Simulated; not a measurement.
```xyz
7

C    -0.5885   -1.0671   -0.5008
C    -1.4772   -1.3368    0.3082
Ge    1.1244   -1.0269   -1.5617
Na    0.9003   -2.8556    0.4714
H    -2.3380   -1.4545    0.9427
H     0.5046   -1.0990   -3.0006
H     1.4251    0.5086   -1.4533
```

Geometry: B3LYP-D3(BJ)/def2-SVP.

Computed with isolated molecule in a Gaussian basis; Kohn-Sham density functional theory, functional PBE0.

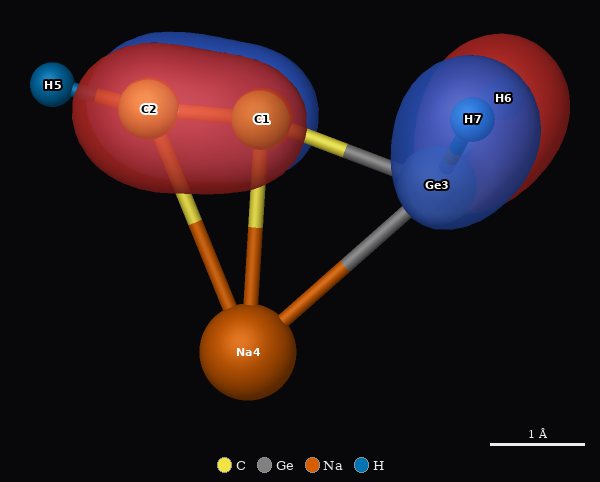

C2H3GeNa. The HOMO−1 at ±0.15 Å⁻³ᐟ² (blue and red are the two phases), seen across its widest extent.

Question: Where does this orbital lie, and at what energy?

Answer: Its weight (Hirshfeld) is mainly on C2 (about 30 %), C1 (about 20 %), Ge3 (about 20 %), H6 (about 15 %) and H7 (about 15 %). Its energy is −7.30 eV.

Time and hardware: the run behind this (7 atoms in its input) needed 8.7 s (wall time) on 2 threads of Arm Neoverse V1. The host was shared with other jobs. The program was a development build.
